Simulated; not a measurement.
Nudged elastic band of SiNH₅SF₂ (part 2 of 2)

SiNH₅SF₂; RHF/6-31G*. The run did not end well. One setting was made poor on purpose. It belongs to a series of runs on one base structure; here: band between the two ends.

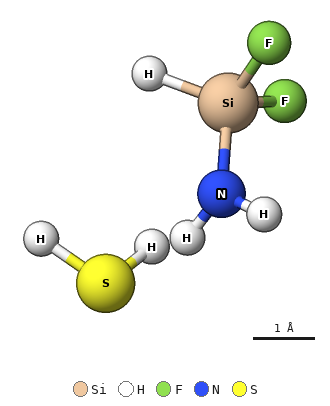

Figure 1. The starting structure (ball-and-stick view, seen at a tilt).

```
Unfinished report: {"positions_ang":[[-0.01738584748515913,-0.07869739013505772,0.034113446274897596],[0.1186883594675356,-0.1145109708771501,1.5342748114708442],[1.5053593314296498,-0.10817263128121629,-0.31859146183629816],[-0.46865782154556734,1.2852642770585267,-0.6516098478837145],[-0.7784868047511736,-1.4715718065663999,-0.6223007852096674],[-1.470490684608184,-2.023742829847037,-0.16239123934714705],[-0.657678091660529,-1.769052998246795,-1.5710338210992392],[-2.617122370467079,0.21870473521387782,1.2038910365537472],[-2.871022238163771,-0.52455676230482,0.11555231073799638],[-1.4397038422157216,-0.3099636330139291,1.6572925403385796]],"unchecked":["starts","cluster_reference","orbital_swaps","neighbouring_geometries","increment"],"mean_field":{"relativity":"none","state":{"energy":{"ev":-25653.926343458083,"hartree":-942.7644042662639},"converged":true,"gradient_ev":0.000012023891590808261,"stability":{"kind":"minimum","curvature_ev":30.360859057469373},"curvature_floor_ev":0.00030000000000000003,"spin_squared":2.842170943040401e-14},"others":[],"fillings":{"estimated":0,"unestimated":0,"tried":0,"untried":0,"excluded_magnetic_sites":0},"n_dropped_functions":0,"n_trapped_functions":0,"passes":{"evaluations":3,"products":24},"factors":{"origin":"Cholesky decomposition","count":949,"bound_ev":0.0006006699329789639},"gradient_stop_ev":0.00009,"reference_kind":"stationary","symmetry":{"irreps":["A"],"axes":[[0.9969406834030463,0.05155335776609155,-0.05874968152175914],[-0.05598785339864038,0.9954949615281388,-0.07651889860617288],[0.05454020579058271,0.07957407162594347,0.9953357891069676]],"occupied":[{"A":30},{"A":30}]},"held":{"pivots":949,"left_out":0,"joined":0},"density_repulsion":{"missed_ev":0.000050751326798384824,"excess_ev":1.7051537814029457e-8,"most_excess_ev":0.000162,"are_drawn_again":false,"n_first_factors":949,"energy_change_ev":0.0,"n_dropped_ends":0}},"factors":{"origin":"Cholesky decomposition","count":949,"bound_ev":0.0006006699329789639},"n_frozen":0,"n_occupied":[30,30],"n_virtual":[63,63],"reference":{"ev":-25653.926343458083,"hartree":-942.7644042662639},"total":{"ev":-25653.926343458083,"hartree":-942.7644042662639},"forces_ev_per_angstrom":[[1.0846924054118345,-0.2696266799339101,0.15450350265929855],[0.09602839232161717,0.22076971563874895,-1.14724323656043],[1.0731854854732474,-0.16347400088328795,-0.7938393532764103],[0.04450070770609289,-0.4161271734759895,0.3619262600089633],[0.12709401840477158,0.23160660853809406,0.07264999952191607],[0.26241261654251336,0.02009141841920241,-0.0005480865590195767],[0.22293644368591742,0.18092882735718072,0.1576452332902585],[-1.0216556952183222,0.05762089752644446,0.8890129083526015],[0.30993691602075585,0.19093518047989472,0.7456736599538364],[-2.1991312903416023,-0.05272479366518388,-0.4397808873898323]],"charge_distribution":{"dipole_moment_e_ang":[-0.3224650499110039,-0.6151896777992303,-0.08131972758540977],"mulliken_charges_e":[1.4735767662468806,-0.18507028158229533,-0.48699052775956986,-0.4764022385465303,-1.0871989016167234,0.3784185698477983,0.3967143914222403,-0.2261610078814691,0.13485898283897835,0.07825424703069817],"lowdin_charges_e":[0.36925314512215834,-0.10850997043486954,-0.14350019203006426,-0.15295785223902492,-0.5762545630884084,0.24724320970986358,0.26539914302733614,-0.05927087540552023,0.07975501689778974,0.07884293844077461]},"n_threads":1,"memory_gib":1.7045454550534487,"seconds":{"hamiltonian":1.993057033,"orbitals":0.0,"second_order":0.0,"solver_start":0.0,"cycles":0.0,"cycle":0.0,"perturbative":0.0,"full_ci_increment":0.0,"forces":0.0}}
this run last wrote the band of iteration 60 to [file]
Error: NEB band did not converge after 60 iterations: max|band force component| = 9.20e-1 eV/Å (threshold 5.0e-2); raise `neb.max_iterations` in a new run, which can start from the last band evaluated (`neb.initial_path`, with `crystal.atoms` and `neb.final_atoms` set to its first and last images), add images, or start from endpoints closer to local minima. Where this run's directory can be resumed (`checkpoint.write`), a resume goes on for up to `neb.max_iterations` more; to start a new run from the last band, take its images' positions from the `neb_iteration` event of iteration 60 (`data.images[].positions_ang`), in the event stream of the run that computed that iteration (not this run's, if it was resumed behind it). With `checkpoint.write`, `steps/00-neb/state/checkpoint.json` in the run directory holds the last saved band, under `neb.evaluated.images[].positions_ang` (a band under a hybrid functional on support functions is neither saved nor resumed: `neb.initial_path` says where its path is): check the last entry of `neb.iterations` there, which is earlier than 60 if that iteration was not saved or its write failed. If the band's step has no `state` directory and holds `state.next`, a write was cut short, and the file is under `state.next` instead (behind a loss of power it can be under `state.prev`)
this run wrote the band of iteration 60 to [file] as well, whether or not its events were kept: a new run's `neb.initial_path` can list its `images[].positions_ang`
a run's events are kept only if it was started with --events-out <file>, and are in that file
```

### The last band as extended XYZ (Å, eV, eV/Å)
```
10
Properties=species:S:1:pos:R:3:forces:R:3 image=0 energy=-25655.60689
Si    0.5881   -0.3410   -0.0469   -0.0086  -0.0113   0.0072
H     0.4124   -0.4920    1.3928    0.0071  -0.0009  -0.0139
F     2.1041   -0.5280   -0.4614   -0.0043   0.0043   0.0029
F     0.2606    1.1743   -0.3919   -0.0031  -0.0028   0.0011
N    -0.3221   -1.4703   -0.9082   -0.0035   0.0046  -0.0017
H    -0.1042   -1.7236   -1.8487   -0.0078  -0.0006   0.0169
H    -1.2708   -1.6652   -0.6661    0.0208   0.0046  -0.0132
S    -3.6124   -0.3498    0.9651   -0.0015   0.0075   0.0126
H    -3.4286   -0.4441    2.2753   -0.0012  -0.0004  -0.0072
H    -3.3237    0.9435    0.9092    0.0022  -0.0051  -0.0047
10
Properties=species:S:1:pos:R:3:forces:R:3 image=1 energy=-25655.46745
Si    0.3562   -0.2612    0.0021    0.0415  -0.0150  -0.0195
H     0.2926   -0.2887    1.4620    0.0318  -0.0212  -0.0235
F     1.8718   -0.3998   -0.4252    0.0378  -0.0798  -0.0099
F    -0.1239    1.1949   -0.4041   -0.0238  -0.0413  -0.0206
N    -0.5314   -1.4501   -0.7992    0.0766   0.0138  -0.0624
H    -0.1252   -2.2122   -1.2954    0.0907   0.0522  -0.0308
H    -1.5184   -1.3731   -0.9171    0.0842  -0.0745   0.0042
S    -3.2054    0.0703    0.6559   -0.2299   0.1361   0.1314
H    -3.4523   -0.8504    1.5767   -0.0237  -0.0130   0.0249
H    -2.2605    0.6741    1.3635   -0.0851   0.0426   0.0061
10
Properties=species:S:1:pos:R:3:forces:R:3 image=2 energy=-25655.26974
Si    0.3163   -0.2333   -0.0095    0.1053  -0.0208  -0.0469
H     0.2204   -0.3388    1.4452    0.0811  -0.1347  -0.0568
F     1.8447   -0.2533   -0.4108    0.1161   0.0003  -0.0049
F    -0.1696    1.2079   -0.4479    0.0811  -0.0541  -0.1151
N    -0.5504   -1.4709   -0.7692    0.0803   0.0025  -0.0316
H    -0.9885   -2.2036   -0.2536    0.0751   0.0400   0.0030
H    -0.9439   -1.3734   -1.6814    0.0553   0.0166   0.0076
S    -3.0381    0.3771    0.7865   -0.3413   0.0337   0.2298
H    -3.3819   -0.8942    0.9452   -0.0877   0.0154   0.0160
H    -2.0054    0.2862    1.6148   -0.1652   0.1010  -0.0012
10
Properties=species:S:1:pos:R:3:forces:R:3 image=3 energy=-25653.92634
Si   -0.0174   -0.0787    0.0341    1.0847  -0.2696   0.1545
H     0.1187   -0.1145    1.5343    0.0960   0.2208  -1.1472
F     1.5054   -0.1082   -0.3186    1.0732  -0.1635  -0.7938
F    -0.4687    1.2853   -0.6516    0.0445  -0.4161   0.3619
N    -0.7785   -1.4716   -0.6223    0.1271   0.2316   0.0727
H    -1.4705   -2.0237   -0.1624    0.2624   0.0201  -0.0005
H    -0.6577   -1.7691   -1.5710    0.2229   0.1809   0.1576
S    -2.6171    0.2187    1.2039   -1.0217   0.0576   0.8890
H    -2.8710   -0.5246    0.1156    0.3099   0.1909   0.7457
H    -1.4397   -0.3100    1.6573   -2.1991  -0.0527  -0.4398
10
Properties=species:S:1:pos:R:3:forces:R:3 image=4 energy=-25654.20368
Si   -0.5009    0.0257   -0.2185   -0.6730   0.1060  -0.3383
H     0.1105   -0.2881    2.1533   -0.2383  -0.1896   0.6782
F     1.0547    0.0579    0.1336   -0.6237   0.1832   0.7424
F    -0.5250    1.3384   -1.0901   -0.0622  -0.0675  -0.7591
N    -0.8124   -1.5118   -0.8192   -0.1765   0.0000  -0.3839
H    -1.4063   -2.1062   -0.2818   -0.0160  -0.1004  -0.3040
H    -0.5689   -1.8726   -1.7098    0.3536  -0.2515  -0.1426
S    -2.3966    0.2606    0.8842    0.5239   0.1085  -0.1240
H    -3.0351   -0.4099   -0.0707   -0.1032   0.2876   0.1027
H    -0.6164   -0.3902    2.2381    1.0154  -0.0762   0.5285
10
Properties=species:S:1:pos:R:3:forces:R:3 image=5 energy=-25655.55347
Si   -0.7186    0.1123   -0.4051   -0.0688  -0.0059  -0.1158
H     0.3691   -0.5063    2.5472    0.0226  -0.0373   0.1000
F     0.5939    0.4012    0.4299   -0.2841   0.1640   0.2108
F    -0.5707    1.1237   -1.6068    0.0142  -0.1906  -0.3009
N    -0.8465   -1.4831   -0.9263   -0.0263  -0.0056  -0.1624
H    -1.2313   -2.1726   -0.3151    0.0592  -0.0357  -0.1264
H    -0.3798   -1.8683   -1.7159    0.1517  -0.0572  -0.0523
S    -2.5375    0.4884    0.6200    0.1555   0.0706   0.1255
H    -3.2312   -0.1346   -0.3339   -0.0056   0.1528   0.2056
H    -0.1439   -0.8570    2.9254   -0.0184  -0.0550   0.1158
10
Properties=species:S:1:pos:R:3:forces:R:3 image=6 energy=-25655.76448
Si   -0.9072    0.1736   -0.5595    0.0167   0.0132  -0.0090
H     0.5723   -0.7911    3.0069    0.0017   0.0071  -0.0068
F     0.1349    0.6725    0.5217   -0.0098  -0.0069  -0.0091
F    -0.5521    0.9612   -1.8824   -0.0025  -0.0088   0.0138
N    -0.8242   -1.4606   -0.9585    0.0008   0.0133   0.0031
H    -1.1040   -2.1849   -0.3335   -0.0038  -0.0063   0.0043
H    -0.2135   -1.7851   -1.6781    0.0064  -0.0091  -0.0094
S    -2.7811    0.7049    0.2598   -0.0101   0.0077   0.0115
H    -3.5257    0.1236   -0.6725    0.0003  -0.0034  -0.0060
H     0.5041   -1.3103    3.5153    0.0002  -0.0069   0.0076
```

This output came from the following input.

### Input file
```yaml
crystal:
  periodic: [false, false, false]
  atoms:
    - { symbol: Si, position_ang: [0.588076, -0.340996, -0.046921] }
    - { symbol: H, position_ang: [0.41245, -0.492035, 1.392822] }
    - { symbol: F, position_ang: [2.104127, -0.528046, -0.461359] }
    - { symbol: F, position_ang: [0.260632, 1.174311, -0.391931] }
    - { symbol: "N", position_ang: [-0.322098, -1.4703, -0.908218] }
    - { symbol: H, position_ang: [-0.104233, -1.723601, -1.848701] }
    - { symbol: H, position_ang: [-1.27079, -1.665189, -0.666055] }
    - { symbol: S, position_ang: [-3.61238, -0.349813, 0.965137] }
    - { symbol: H, position_ang: [-3.428604, -0.44411, 2.275267] }
    - { symbol: H, position_ang: [-3.32368, 0.943479, 0.909156] }
basis:
  gaussian: { orbitals: "6-31G*" }
hamiltonian:
  xc: hf
neb:
  order_check: false
  images: 5
  f_tol: 0.05
  max_iterations: 60
  max_displacement: 0.02
  optimiser: fire
  final_atoms:
    - { symbol: Si, position_ang: [-0.90716989, 0.17356681, -0.55947295] }
    - { symbol: H, position_ang: [0.57229639, -0.79111026, 3.00692796] }
    - { symbol: F, position_ang: [0.13490877, 0.67245546, 0.52167242] }
    - { symbol: F, position_ang: [-0.55209777, 0.96120434, -1.88238763] }
    - { symbol: "N", position_ang: [-0.82420919, -1.46060344, -0.95854356] }
    - { symbol: H, position_ang: [-1.10397298, -2.18491679, -0.33347483] }
    - { symbol: H, position_ang: [-0.21354073, -1.7851464, -1.67811457] }
    - { symbol: S, position_ang: [-2.78114733, 0.70494357, 0.2598285] }
    - { symbol: H, position_ang: [-3.52565793, 0.12360806, -0.672516] }
    - { symbol: H, position_ang: [0.50409065, -1.31030136, 3.51527766] }
  initial_path:
    images:
      - { positions_ang: [[0.588076, -0.340996, -0.046921], [0.41245, -0.492035, 1.392822], [2.104127, -0.528046, -0.461359], [0.260632, 1.174311, -0.391931], [-0.322098, -1.4703, -0.908218], [-0.104233, -1.723601, -1.848701], [-1.27079, -1.665189, -0.666055], [-3.61238, -0.349813, 0.965137], [-3.428604, -0.44411, 2.275267], [-3.32368, 0.943479, 0.909156]] }
      - { positions_ang: [[0.40397755, -0.24710888, -0.01631912], [0.2661269, -0.36715872, 1.54617459], [1.91903371, -0.40163896, -0.45288587], [-0.02688548, 1.21763767, -0.41574658], [-0.51532176, -1.46673317, -0.81853503], [-0.56999234, -1.83497985, -1.2330662], [-1.13004854, -1.66933095, -1.00239667], [-3.18102698, -0.20602185, 0.89170885], [-3.3208618, -0.53257899, 1.48332636], [-2.54150127, 0.61161369, 1.23693667]] }
      - { positions_ang: [[0.2198791, -0.15322176, 0.01428276], [0.11980381, -0.24228244, 1.69952718], [1.73394041, -0.27523192, -0.44441274], [-0.31440295, 1.26096434, -0.43956217], [-0.70854552, -1.46316634, -0.72885206], [-1.03575169, -1.94635869, -0.61743141], [-0.98930707, -1.6734729, -1.33873834], [-2.74967395, -0.06223069, 0.81828071], [-3.2131196, -0.62104798, 0.69138572], [-1.75932253, 0.27974839, 1.56471735]] }
      - { positions_ang: [[0.03578064, -0.05933465, 0.04488463], [-0.02651929, -0.11740616, 1.85287977], [1.54884712, -0.14882488, -0.43593961], [-0.60192043, 1.304291, -0.46337775], [-0.90176929, -1.45959951, -0.63916909], [-1.50151103, -2.05773754, -0.00179661], [-0.84856561, -1.67761485, -1.67508], [-2.31832093, 0.08156046, 0.74485256], [-3.10537739, -0.70951696, -0.10055493], [-0.9771438, -0.05211692, 1.89249802]] }
      - { positions_ang: [[-0.2785362, 0.01829917, -0.15656789], [0.17308594, -0.34197419, 2.2375625], [1.07753434, 0.12493524, -0.1167356], [-0.58531287, 1.18992878, -0.93638105], [-0.87591592, -1.45993415, -0.74562725], [-1.36899834, -2.10013062, -0.11235602], [-0.63689065, -1.7134587, -1.67609153], [-2.47259639, 0.28935483, 0.58317788], [-3.24547091, -0.43180862, -0.29120862], [-0.48339898, -0.47151173, 2.43342457]] }
      - { positions_ang: [[-0.59285305, 0.09593299, -0.35802042], [0.37269116, -0.56654223, 2.62224523], [0.60622155, 0.39869535, 0.20246841], [-0.56870532, 1.07556656, -1.40938434], [-0.85006255, -1.46026879, -0.8520854], [-1.23648566, -2.14252371, -0.22291542], [-0.42521569, -1.74930255, -1.67710305], [-2.62687186, 0.4971492, 0.42150319], [-3.38556442, -0.15410028, -0.48186231], [0.01034584, -0.89090654, 2.97435112]] }
      - { positions_ang: [[-0.90716989, 0.17356681, -0.55947295], [0.57229639, -0.79111026, 3.00692796], [0.13490877, 0.67245546, 0.52167242], [-0.55209777, 0.96120434, -1.88238763], [-0.82420919, -1.46060344, -0.95854356], [-1.10397298, -2.18491679, -0.33347483], [-0.21354073, -1.7851464, -1.67811457], [-2.78114733, 0.70494357, 0.2598285], [-3.52565793, 0.12360806, -0.672516], [0.50409065, -1.31030136, 3.51527766]] }
```

Command:
```bash
dft run input.yaml --threads 1 --pin off --max-ram 2048MiB --backend cpu --events-out ev --progress --plain --runs-dir out
```

### What the run reported

| quantity | value |
| --- | --- |
| outcome | not converged |
| highest image above the start (band not converged) | 1.681 eV |
| highest image above the end | 1.838 eV |
| hardware | 1 thread of Arm Neoverse V1, 24 GiB of memory available, shared host |
| wall time | 10 min |
| peak memory | 0.18 GiB |

The run did not converge: “NEB band did not converge after 60 iterations: max|band force component| = 9.20e-1 eV/Å (threshold 5.0e-2); raise `neb.max_iterations` in a new run, which can start from the last band evaluated (`neb.initial_path`, with `crystal.atoms` and `neb.final_atoms` set to its first and last images), add images, or start from endpoints closer to local minima …” Its last values aren't those of a finished run. A deliberately poor setting: step length.
